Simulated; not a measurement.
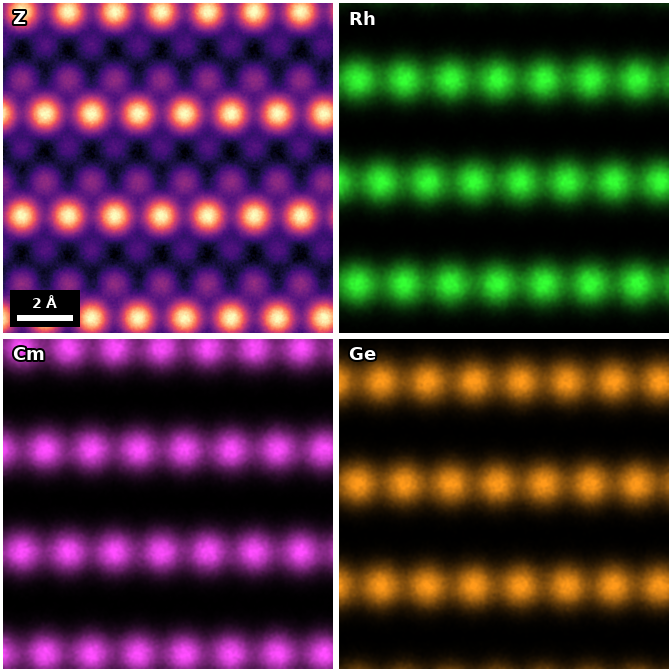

A crystal along [201]. Panel Z: The image is simulated as a sum over atoms of Z^1.7, blurred by a 0.96 Å probe (no channelling). The display is stretched by a gamma of 0.65; percentages refer to the linear signal. Shot noise was added. The other panels are simulated element maps (the number of atoms of one element along the beam, blurred by 1.2 Å, with counting noise; each on its own scale, no channelling).

> Describe the distribution of the elements over the columns.

The projected cell (1.69 × 3.81 Å, 103°) holds 3 columns: 1 of Cm, 1 of Rh and 1 of Ge. No column is shared by two of the mapped elements. The brightest columns of the Z-contrast image hold Cm.

The crystal is CmGeRh (P-6m2, No. 187). Atomic positions: coordinates from a relaxation at fixed volume with DFT PBEsol, scalar-relativistic, plane waves, PAW; the starting structure was generated, so it need not be a known form of this composition.

Timing: the PBEsol fixed-volume relaxation behind this (3 atoms in its input) took 73 s (wall time) on 4 threads (processor not recorded). The program was a development build.
